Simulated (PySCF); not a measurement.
# Run report: C2H14N2Si3, geometry relaxation

System: C2H14N2Si3, SMILES C[Si](C)(N[SiH3])N[SiH3].
Method: PBE0-D3(BJ)/def2-SVP geometry optimisation, gas phase (PySCF 2.14.0).

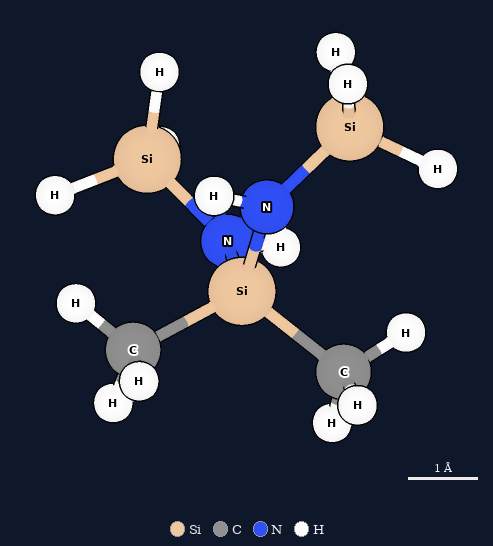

**Figure 1.** The structure as given in the input (ball-and-stick view, seen at a tilt).

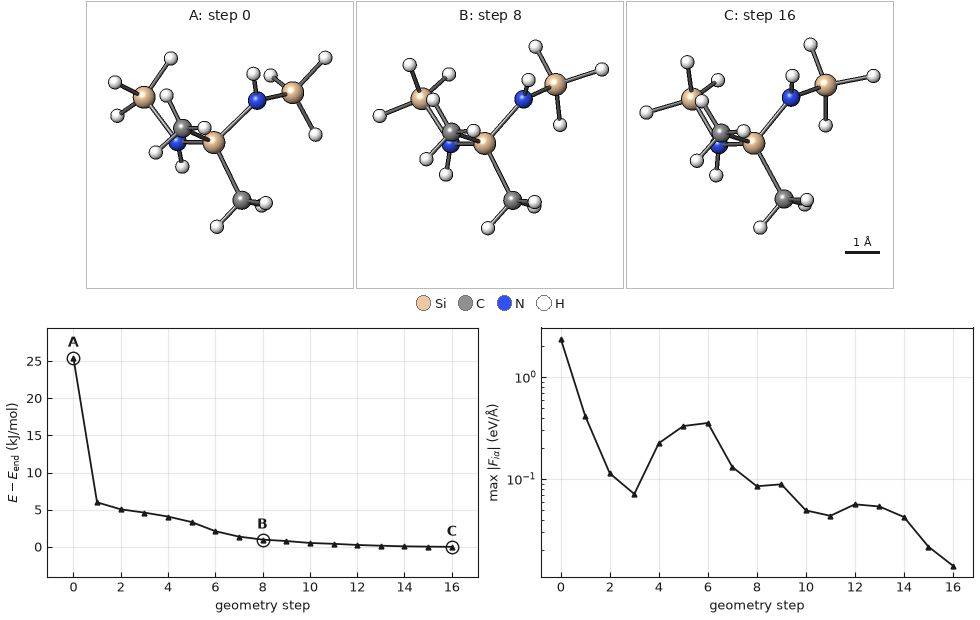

**Figure 2.** Frames of the relaxation (ball-and-stick view, seen at a tilt) above the curves, on which the letters mark them (steps are counted from 0).

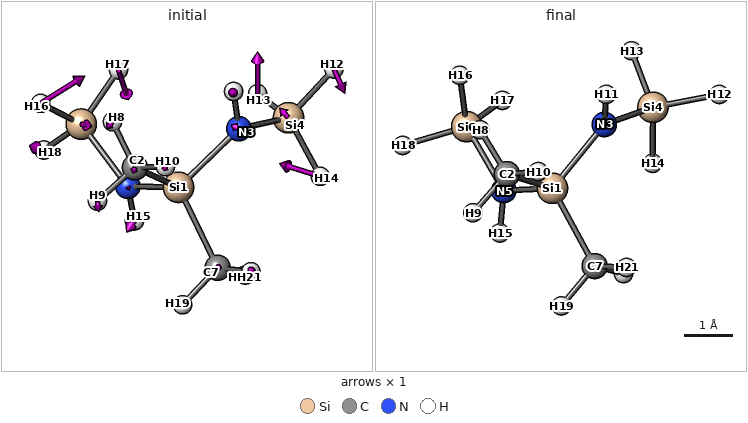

**Figure 3.** Before (left) and after (right) the relaxation, at one scale (ball-and-stick view, seen at a tilt). The pink arrows give the displacements, at true length. The largest move after the best rigid fit is that of H16, 1.17 Å. Largest moves by element: H 1.17 Å, Si 0.32 Å, N 0.21 Å, C 0.16 Å. Distances before and after: N3–Si4 1.676 → 1.738 Å, Si4–H14 1.448 → 1.493 Å, Si1–N3 1.789 → 1.748 Å, Si6–H17 1.467 → 1.499 Å. Among the angles that change: N3–Si4–H12 106.0° → 111.3°, N5–Si6–H18 105.4° → 110.3°, N3–Si1–C7 108.2° → 112.5°. After 16 geometry steps the energy has fallen by 25.4 kJ/mol. The largest force component goes from 2.4 to 0.014 eV/Å. (Atoms are counted from 1 in the order of the input.)

The input that produced these results follows, with the program's output.

**Input file**
```
{"job": {"xc": "PBE0", "basis": "def2-SVP", "d3": "d3bj", "grid": 2, "kind": "geom", "shake": 0.01}, "charge": 0, "multiplicity": 1}
Si     0.624480     0.110300    -0.226272
C      1.950140     0.901936     0.852118
N     -0.734691     1.272372    -0.284262
Si    -2.249703     1.068921    -0.972743
N      0.114952    -1.397098     0.443518
Si    -0.549680    -1.689750     2.017957
C      1.195861    -0.222851    -2.000733
H      1.612659     1.073012     1.860347
H      2.819758     0.261584     0.933288
H      2.283500     1.860089     0.471497
H     -0.649990     2.024974     0.396761
H     -2.909567     2.387832    -0.902247
H     -3.129229     0.095561    -0.253618
H     -2.123225     0.616542    -2.342504
H     -0.038489    -2.131598    -0.221130
H      0.399490    -1.176266     3.025695
H     -1.844664    -1.031190     2.220903
H     -0.702177    -3.143545     2.110900
H      1.997961    -0.946412    -2.013816
H      0.352403    -0.614954    -2.598041
H      1.517961     0.685870    -2.494138
```

The first line tells a small driver script what to run in PySCF; the rest is the geometry in Å.

Command:
```bash
OMP_NUM_THREADS=1 python <driver script> task.json out
```

**Log**
```
step   0  E = -1061.73090194  max force = 0.045951
step   1  E = -1061.73830969  max force = 0.008013
step   2  E = -1061.73866818  max force = 0.002206
step   3  E = -1061.73883727  max force = 0.001385
step   4  E = -1061.73904012  max force = 0.004356
step   5  E = -1061.73932111  max force = 0.006418
step   6  E = -1061.73978958  max force = 0.006878
step   7  E = -1061.74006829  max force = 0.002547
step   8  E = -1061.74022131  max force = 0.001648
step   9  E = -1061.74029327  max force = 0.001722
step  10  E = -1061.74039244  max force = 0.000957
step  11  E = -1061.74043639  max force = 0.000846
step  12  E = -1061.74049432  max force = 0.001096
step  13  E = -1061.74053354  max force = 0.001045
step  14  E = -1061.74056457  max force = 0.000824
step  15  E = -1061.74058142  max force = 0.000423
step  16  E = -1061.74059103  max force = 0.000274
optimisation converged
```

**Trajectory as extended XYZ (Å, eV, eV/Å), 10 of the 17 frames kept, from step=0 to step=16**
```
21
Properties=species:S:1:pos:R:3:forces:R:3 step=0 energy=-28891.16942
Si    0.6245    0.1103   -0.2263   -0.1490   1.0299  -0.5681
C     1.9501    0.9019    0.8521   -0.3959  -0.3152  -0.5696
N    -0.7347    1.2724   -0.2843    2.3629  -0.2124   0.9875
Si   -2.2497    1.0689   -0.9727   -1.3745   0.0152   0.3243
N     0.1149   -1.3971    0.4435    0.0806   0.1441   0.2275
Si   -0.5497   -1.6898    2.0180    0.3636   0.1140  -0.4100
C     1.1959   -0.2228   -2.0007   -0.9762  -0.0321   0.6048
H     1.6127    1.0730    1.8603   -0.4244   0.0906   0.8303
H     2.8198    0.2616    0.9333    0.4902  -0.4460  -0.0558
H     2.2835    1.8601    0.4715    0.1250   0.5263  -0.3630
H    -0.6500    2.0250    0.3968   -0.0378  -0.0536  -0.1227
H    -2.9096    2.3878   -0.9022   -0.3173   0.3020  -0.1312
H    -3.1292    0.0956   -0.2536   -0.1148  -0.1192  -0.0140
H    -2.1232    0.6165   -2.3425    0.0227  -0.3102  -0.9169
H    -0.0385   -2.1316   -0.2211   -0.0691  -0.4834  -0.4121
H     0.3995   -1.1763    3.0257    0.1462   0.0780   0.3492
H    -1.8447   -1.0312    2.2209   -0.5215   0.2138   0.1846
H    -0.7022   -3.1435    2.1109   -0.1170  -0.5440   0.2312
H     1.9980   -0.9464   -2.0138    0.5487  -0.4800  -0.0882
H     0.3524   -0.6149   -2.5980    0.0993  -0.0523   0.0847
H     1.5180    0.6859   -2.4941    0.2584   0.5346  -0.1725
21
Properties=species:S:1:pos:R:3:forces:R:3 step=2 energy=-28891.38075
Si    0.6396    0.1265   -0.2027    0.0702  -0.0375   0.0113
C     2.0205    0.8334    0.8436    0.0200   0.0440   0.0347
N    -0.6546    1.3035   -0.1654    0.0421   0.0160   0.0593
Si   -2.2477    1.1437   -0.8343   -0.1134  -0.0274  -0.0547
N     0.1082   -1.4090    0.4497   -0.0616  -0.0009  -0.0311
Si   -0.5581   -1.7338    2.0223   -0.0309   0.0130   0.0391
C     1.1760   -0.2210   -1.9615   -0.0149   0.0255  -0.0254
H     1.6924    0.9980    1.8829   -0.0063  -0.0114  -0.0124
H     2.8771    0.1431    0.8759   -0.0052  -0.0101  -0.0179
H     2.3727    1.7987    0.4460   -0.0052  -0.0115  -0.0106
H    -0.5209    2.0911    0.4618    0.0142   0.0004  -0.0172
H    -2.9079    2.4849   -0.8373    0.0096   0.0080   0.0093
H    -3.1353    0.1930   -0.0890    0.0014   0.0137   0.0072
H    -2.1622    0.6414   -2.2421    0.0182  -0.0135   0.0178
H     0.0055   -2.1627   -0.2233    0.0294  -0.0008  -0.0053
H     0.3513   -1.2127    3.0907    0.0035   0.0110  -0.0074
H    -1.9000   -1.1077    2.2553    0.0037  -0.0089  -0.0058
H    -0.7028   -3.2130    2.1812    0.0112  -0.0029  -0.0099
H     1.9966   -0.9547   -1.9883    0.0024  -0.0050  -0.0012
H     0.3419   -0.6188   -2.5618    0.0079  -0.0001   0.0060
H     1.5225    0.7017   -2.4520    0.0038  -0.0015   0.0140
21
Properties=species:S:1:pos:R:3:forces:R:3 step=4 energy=-28891.39087
Si    0.6640    0.1264   -0.2061   -0.1167   0.0838  -0.0105
C     2.0516    0.8280    0.8356   -0.0150  -0.0604  -0.0480
N    -0.6353    1.3032   -0.1540   -0.1100  -0.1224   0.0141
Si   -2.2620    1.1026   -0.7566    0.2240   0.0456   0.1061
N     0.1051   -1.4070    0.4288   -0.0524   0.0645  -0.0364
Si   -0.6296   -1.7198    1.9755    0.0628   0.0005  -0.0582
C     1.1995   -0.1909   -1.9709    0.0092  -0.0541   0.0259
H     1.7312    0.9774    1.8782    0.0141   0.0071   0.0144
H     2.9033    0.1309    0.8409    0.0201   0.0186   0.0232
H     2.3986    1.7936    0.4363    0.0103   0.0141   0.0125
H    -0.4713    2.1245    0.4204   -0.0118   0.0081  -0.0249
H    -2.8883    2.4553   -0.8607   -0.0292   0.0006  -0.0367
H    -3.1411    0.2532    0.1088   -0.0093   0.0058  -0.0044
H    -2.2106    0.4571   -2.1047   -0.0140   0.0009  -0.0053
H     0.0671   -2.1727   -0.2364    0.0215  -0.0261  -0.0032
H     0.1999   -1.1088    3.0595   -0.0052   0.0068   0.0241
H    -2.0135   -1.1685    2.1186   -0.0211  -0.0115   0.0063
H    -0.6897   -3.2007    2.1656   -0.0072  -0.0065   0.0275
H     2.0159   -0.9284   -2.0116    0.0191  -0.0110  -0.0201
H     0.3648   -0.5710   -2.5812    0.0028   0.0146   0.0080
H     1.5551    0.7411   -2.4343    0.0078   0.0210  -0.0143
21
Properties=species:S:1:pos:R:3:forces:R:3 step=5 energy=-28891.39852
Si    0.6790    0.1278   -0.2111   -0.1341   0.1150  -0.0319
C     2.0765    0.8183    0.8269   -0.0348  -0.0988  -0.0841
N    -0.6218    1.3015   -0.1397   -0.1796  -0.1610   0.0400
Si   -2.2736    1.0796   -0.6724    0.3300   0.0758   0.0904
N     0.0996   -1.4053    0.4024   -0.0663   0.0754  -0.0274
Si   -0.6918   -1.7178    1.9225    0.1238  -0.0063  -0.0698
C     1.2219   -0.1643   -1.9790    0.0221  -0.0725   0.0441
H     1.7667    0.9521    1.8741    0.0183   0.0185   0.0266
H     2.9272    0.1198    0.8091    0.0250   0.0258   0.0357
H     2.4198    1.7872    0.4326    0.0146   0.0250   0.0265
H    -0.4262    2.1591    0.3675   -0.0103   0.0114  -0.0157
H    -2.8653    2.4299   -0.9181   -0.0373  -0.0073  -0.0493
H    -3.1551    0.3684    0.3059   -0.0088   0.0066   0.0029
H    -2.2643    0.2774   -1.9336   -0.0321   0.0080  -0.0160
H     0.1419   -2.1859   -0.2450    0.0084  -0.0243   0.0042
H     0.0314   -0.9946    3.0134   -0.0129   0.0022   0.0266
H    -2.1214   -1.2831    1.9760   -0.0281  -0.0185   0.0016
H    -0.6382   -3.1903    2.1720   -0.0129  -0.0071   0.0379
H     2.0336   -0.9067   -2.0351    0.0137  -0.0053  -0.0152
H     0.3862   -0.5232   -2.6001   -0.0035   0.0179   0.0022
H     1.5888    0.7758   -2.4167    0.0048   0.0195  -0.0292
21
Properties=species:S:1:pos:R:3:forces:R:3 step=7 energy=-28891.41885
Si    0.6906    0.1309   -0.2228    0.0457   0.0585  -0.0684
C     2.1133    0.7802    0.8125   -0.0275  -0.0620  -0.0570
N    -0.6062    1.2936   -0.0900   -0.1276  -0.0616   0.0390
Si   -2.2867    1.0745   -0.5000    0.1310   0.0527  -0.0390
N     0.0784   -1.4055    0.3332    0.0071   0.0208   0.0479
Si   -0.7898   -1.7414    1.8040    0.0792  -0.0181  -0.0088
C     1.2542   -0.1070   -1.9957    0.0008  -0.0070   0.0263
H     1.8290    0.8716    1.8716    0.0023   0.0182   0.0153
H     2.9683    0.0889    0.7471    0.0082   0.0114   0.0222
H     2.4517    1.7652    0.4531    0.0045   0.0164   0.0249
H    -0.3446    2.2198    0.2345    0.0028  -0.0094   0.0358
H    -2.8026    2.3223   -1.1466   -0.0205  -0.0185  -0.0258
H    -3.1748    0.7926    0.6715    0.0135  -0.0037   0.0295
H    -2.3939   -0.0745   -1.4481   -0.0190   0.0117  -0.0056
H     0.3215   -2.2099   -0.2370   -0.0475   0.0005  -0.0150
H    -0.4049   -0.7367    2.8422   -0.0090  -0.0061  -0.0031
H    -2.2783   -1.6949    1.6600   -0.0210  -0.0009  -0.0221
H    -0.4254   -3.1146    2.2730   -0.0089   0.0038   0.0256
H     2.0503   -0.8636   -2.0877   -0.0084   0.0007   0.0153
H     0.4136   -0.4102   -2.6390   -0.0019  -0.0009  -0.0072
H     1.6509    0.8442   -2.3841   -0.0039  -0.0066  -0.0297
21
Properties=species:S:1:pos:R:3:forces:R:3 step=9 energy=-28891.42497
Si    0.6827    0.1341   -0.2226    0.0671  -0.0067  -0.0220
C     2.1018    0.7780    0.8183    0.0140   0.0289   0.0122
N    -0.6146    1.2927   -0.0739    0.0399   0.0300   0.0174
Si   -2.2747    1.0913   -0.5427   -0.0886  -0.0048  -0.0119
N     0.0804   -1.4051    0.3380    0.0367  -0.0246   0.0195
Si   -0.7521   -1.7432    1.8267   -0.0514  -0.0014   0.0086
C     1.2337   -0.1157   -1.9968   -0.0137   0.0210  -0.0137
H     1.8099    0.8700    1.8764   -0.0102  -0.0070  -0.0076
H     2.9610    0.0912    0.7657   -0.0052  -0.0051  -0.0051
H     2.4434    1.7675    0.4728   -0.0030  -0.0061  -0.0044
H    -0.3613    2.2024    0.3006   -0.0011  -0.0187   0.0205
H    -2.7934    2.3572   -1.1513    0.0084   0.0005  -0.0027
H    -3.1819    0.7462    0.5988   -0.0018   0.0096  -0.0099
H    -2.3632   -0.0081   -1.5500    0.0123  -0.0055   0.0039
H     0.2827   -2.2061   -0.2526   -0.0289   0.0112  -0.0145
H    -0.3347   -0.7534    2.8660    0.0034   0.0055  -0.0094
H    -2.2444   -1.6725    1.7088    0.0123  -0.0095   0.0057
H    -0.4046   -3.1233    2.2889    0.0121   0.0037  -0.0017
H     2.0286   -0.8743   -2.0799   -0.0027  -0.0025   0.0086
H     0.3894   -0.4306   -2.6302    0.0007  -0.0098   0.0026
H     1.6259    0.8274   -2.4094   -0.0003  -0.0086   0.0039
21
Properties=species:S:1:pos:R:3:forces:R:3 step=11 energy=-28891.42887
Si    0.6831    0.1328   -0.2169   -0.0435  -0.0098   0.0187
C     2.1083    0.7692    0.8190    0.0118   0.0100   0.0133
N    -0.6175    1.2850   -0.0262    0.0175  -0.0111  -0.0399
Si   -2.2642    1.1007   -0.5546    0.0058   0.0199  -0.0309
N     0.0838   -1.4137    0.3323    0.0410   0.0112   0.0348
Si   -0.7428   -1.7447    1.8262    0.0182  -0.0040  -0.0040
C     1.2062   -0.1049   -1.9999   -0.0043  -0.0051  -0.0110
H     1.8159    0.8442    1.8782    0.0050  -0.0033  -0.0001
H     2.9691    0.0856    0.7550    0.0001  -0.0035  -0.0014
H     2.4444    1.7649    0.4870   -0.0049  -0.0065  -0.0104
H    -0.3667    2.1801    0.3828   -0.0118  -0.0080   0.0209
H    -2.7439    2.3577   -1.2121   -0.0050   0.0039   0.0062
H    -3.2207    0.7878    0.5541   -0.0019   0.0013   0.0098
H    -2.3175   -0.0153   -1.5462    0.0020  -0.0072   0.0146
H     0.2672   -2.2101   -0.2700   -0.0169   0.0032  -0.0137
H    -0.3694   -0.6994    2.8265   -0.0060   0.0036  -0.0034
H    -2.2356   -1.7498    1.7052   -0.0088  -0.0008  -0.0071
H    -0.3314   -3.0884    2.3408   -0.0048  -0.0030   0.0037
H     1.9991   -0.8651   -2.0882    0.0027   0.0021  -0.0058
H     0.3537   -0.4260   -2.6192    0.0027   0.0002   0.0007
H     1.5933    0.8352   -2.4224    0.0012   0.0069   0.0053
21
Properties=species:S:1:pos:R:3:forces:R:3 step=12 energy=-28891.43044
Si    0.6834    0.1279   -0.2110   -0.0539  -0.0076   0.0136
C     2.1132    0.7691    0.8161   -0.0059  -0.0134  -0.0011
N    -0.6194    1.2757   -0.0069   -0.0037   0.0125  -0.0564
Si   -2.2597    1.1146   -0.5648    0.0370   0.0024   0.0130
N     0.0970   -1.4233    0.3387    0.0437   0.0030   0.0244
Si   -0.7375   -1.7530    1.8278    0.0014   0.0021  -0.0103
C     1.1920   -0.1032   -1.9995    0.0038  -0.0149   0.0071
H     1.8265    0.8402    1.8771    0.0100   0.0046   0.0031
H     2.9757    0.0885    0.7452    0.0017  -0.0003   0.0003
H     2.4413    1.7662    0.4813    0.0015   0.0020  -0.0027
H    -0.3717    2.1585    0.4300   -0.0097  -0.0100   0.0183
H    -2.7138    2.3724   -1.2386   -0.0035  -0.0013  -0.0018
H    -3.2375    0.8226    0.5316   -0.0016   0.0031   0.0032
H    -2.3067   -0.0116   -1.5448   -0.0029  -0.0007   0.0050
H     0.2672   -2.2154   -0.2732   -0.0078   0.0017  -0.0086
H    -0.4038   -0.6770    2.8088   -0.0017   0.0000   0.0021
H    -2.2284   -1.8000    1.6871   -0.0044  -0.0015  -0.0022
H    -0.2997   -3.0752    2.3761   -0.0045   0.0005   0.0023
H     1.9894   -0.8583   -2.0931    0.0032   0.0031  -0.0087
H     0.3372   -0.4322   -2.6112    0.0008   0.0066  -0.0037
H     1.5698    0.8392   -2.4249   -0.0031   0.0083   0.0030
21
Properties=species:S:1:pos:R:3:forces:R:3 step=14 energy=-28891.43236
Si    0.6863    0.1198   -0.2022   -0.0049   0.0044  -0.0071
C     2.1254    0.7703    0.8066   -0.0140  -0.0166  -0.0127
N    -0.6163    1.2664    0.0074   -0.0127   0.0245  -0.0358
Si   -2.2523    1.1290   -0.5663    0.0164  -0.0125   0.0424
N     0.1260   -1.4376    0.3552    0.0144  -0.0077   0.0040
Si   -0.7440   -1.7642    1.8235   -0.0195   0.0023  -0.0080
C     1.1777   -0.1008   -1.9974    0.0053  -0.0091   0.0124
H     1.8568    0.8450    1.8721    0.0026   0.0059   0.0021
H     2.9884    0.0916    0.7247    0.0010   0.0013   0.0020
H     2.4442    1.7663    0.4598    0.0064   0.0053   0.0072
H    -0.3747    2.1295    0.4854    0.0000  -0.0094   0.0145
H    -2.6812    2.3771   -1.2740    0.0002  -0.0062  -0.0120
H    -3.2448    0.8826    0.5291    0.0012   0.0046  -0.0033
H    -2.3074   -0.0235   -1.5143   -0.0015   0.0042  -0.0074
H     0.2796   -2.2226   -0.2703    0.0027  -0.0006   0.0021
H    -0.4768   -0.6528    2.7846    0.0042  -0.0024   0.0041
H    -2.2279   -1.8635    1.6329    0.0026   0.0017   0.0035
H    -0.2879   -3.0580    2.4227    0.0009   0.0018  -0.0009
H     1.9849   -0.8432   -2.1059   -0.0001   0.0011  -0.0026
H     0.3214   -0.4366   -2.6031   -0.0016   0.0057  -0.0029
H     1.5372    0.8508   -2.4187   -0.0037   0.0019  -0.0016
21
Properties=species:S:1:pos:R:3:forces:R:3 step=16 energy=-28891.43308
Si    0.6917    0.1196   -0.2034    0.0136   0.0038  -0.0088
C     2.1332    0.7686    0.8021    0.0036   0.0065   0.0001
N    -0.6087    1.2699    0.0016    0.0038   0.0021   0.0011
Si   -2.2494    1.1224   -0.5512   -0.0141  -0.0019  -0.0025
N     0.1365   -1.4378    0.3594   -0.0094  -0.0018  -0.0060
Si   -0.7592   -1.7587    1.8136    0.0017  -0.0007   0.0015
C     1.1803   -0.0986   -1.9992   -0.0025   0.0071  -0.0033
H     1.8691    0.8484    1.8684   -0.0051  -0.0027  -0.0012
H     2.9934    0.0862    0.7206   -0.0011  -0.0009   0.0013
H     2.4570    1.7625    0.4533    0.0002  -0.0018   0.0013
H    -0.3693    2.1250    0.4948    0.0006  -0.0028   0.0082
H    -2.6878    2.3512   -1.2870    0.0008  -0.0012  -0.0028
H    -3.2313    0.9023    0.5589    0.0014   0.0038   0.0017
H    -2.3132   -0.0495   -1.4746    0.0018  -0.0007   0.0013
H     0.2837   -2.2214   -0.2695    0.0051  -0.0027   0.0053
H    -0.4978   -0.6496    2.7793    0.0009  -0.0009   0.0007
H    -2.2405   -1.8484    1.6014   -0.0004   0.0042   0.0008
H    -0.3203   -3.0549    2.4199   -0.0006  -0.0012  -0.0025
H     1.9891   -0.8378   -2.1154   -0.0013  -0.0023   0.0030
H     0.3229   -0.4306   -2.6057   -0.0010  -0.0024   0.0024
H     1.5351    0.8571   -2.4156    0.0018  -0.0034  -0.0016
```

**Results in brief**

```json
{"quantity": "outcome", "value": "converged"}
{"quantity": "total energy", "value": "−1061.740591 hartree"}
{"quantity": "dipole moment", "value": "1.47 D"}
{"quantity": "point group", "value": "C1"}
{"quantity": "hardware", "value": "1 CPU thread, shared host"}
{"quantity": "wall time", "value": "6.6 min"}
{"quantity": "peak memory", "value": "0.93 GiB"}
```

Hardware used: one thread of Arm Neoverse V1. The machine was shared with other jobs.
